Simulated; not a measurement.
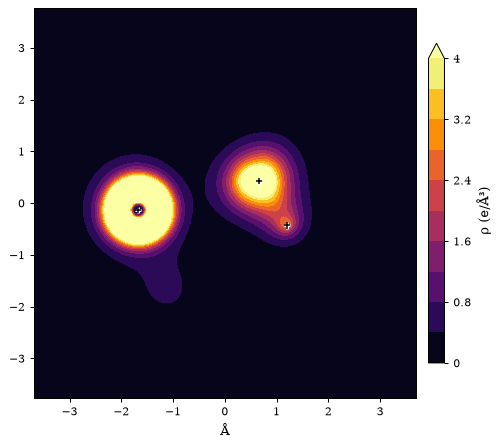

The electron density on a plane through atoms (crosses mark nuclei in the plane).

These are results of an electronic-structure code, RKS PBE0-D4/def2-TZVPP, not measurements.

Candidates:
A. H₅NSn
B. ClH₃Sn
C. CH₄N₂O

Q: Which candidate gave the map?

A: Candidate A: H₅NSn on the plane of atoms Sn1, N3 and H4, which holds Sn, N and H. Sn–N (2.40 Å): ρ is about 0.34 e/Å³ halfway. N–H (1.01 Å): ρ at the midpoint is about 2.9 e/Å³.

Run times: 3 timed runs behind this (PBE0-D4/def2-TZVPP; inputs of 5 to 8 atoms) needed 1.6 to 2.2 s of wall time each, on 2 threads of Arm Neoverse V1. The hosts were shared, and the program was a development build.
